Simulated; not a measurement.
```xyz
16

Zr    0.3508    0.0361   -1.4422
C    -0.7754   -0.0510    0.8288
N    -2.1494   -0.1247    0.9108
C     0.1318   -1.1583    0.7288
C     1.4659   -0.6413    0.6673
C     1.3910    0.7758    0.6844
C     0.0098    1.1478    0.7565
H    -2.6711    0.7059    0.6296
H    -2.5814   -0.9969    0.6045
H    -0.1523   -2.2170    0.7214
H     2.3818   -1.2394    0.5876
H     2.2387    1.4689    0.6205
H    -0.3843    2.1705    0.7747
Cl    2.4482    0.1463   -2.5433
Cl   -0.9400    1.8721   -2.2446
Cl   -0.7642   -1.8947   -2.2850
```

Geometry: PBE-D4/def2-SVP; core potentials replace the inner electrons of Zr.

These are results of an electronic-structure code, RKS PBE0-D4/def2-TZVP, not measurements.

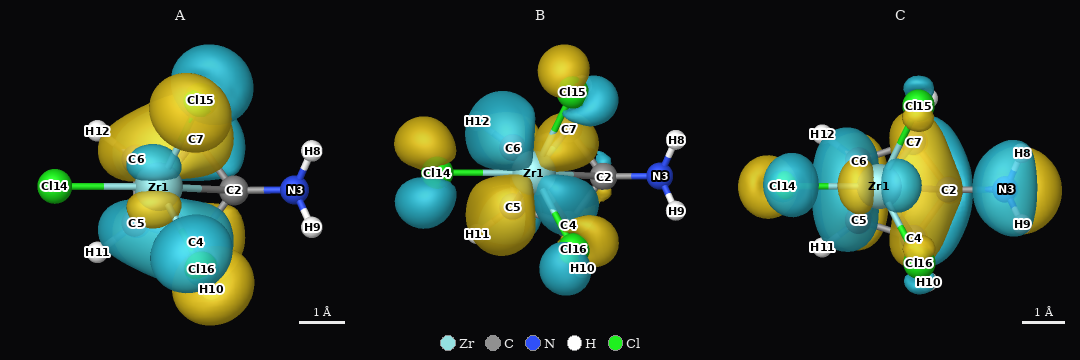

C$_{5}$H$_{6}$Cl$_{3}$NZr. Three frontier orbitals at ±0.08 Å⁻³ᐟ² (yellow and cyan are the two phases), in no order.

> Order the three orbitals by energy and name them.

A is the HOMO−1 (−7.84 eV). Its weight (Hirshfeld) is mainly on C4 (about 15 %), C7 (about 15 %), Cl16 (about 15 %), Cl15 (about 15 %), Zr1 (about 10 %), C5 (about 10 %) and C6 (about 10 %). C is the HOMO (−6.82 eV). It lies mainly on N3 (about 25 %), C2 (about 10 %), Zr1 (about 10 %), C5 (about 10 %), C6 (about 10 %), C4 (about 10 %) and C7 (about 10 %). B is the LUMO (−1.95 eV). Its weight (Hirshfeld) is mainly on Zr1 (about 55 %), Cl14 (about 10 %), Cl15 (about 5 %), Cl16 (about 5 %), C6 (about 5 %) and C5 (about 5 %).

> What is the HOMO–LUMO gap?

4.87 eV between the orbital energies.

Timing: the PBE0-D4/def2-TZVP single point behind this (16 atoms in its input) needed 2.4 s of wall time on one NVIDIA H100 GPU, with 2 threads of AMD EPYC 7R13. Launch command: `dft run in.yaml --threads 2 --pin off --events-out ev --progress --plain --max-ram 22528MiB --backend cuda --devices 0, --max-vram 18GiB`. The host and GPU were shared with other jobs. The program was a development build.
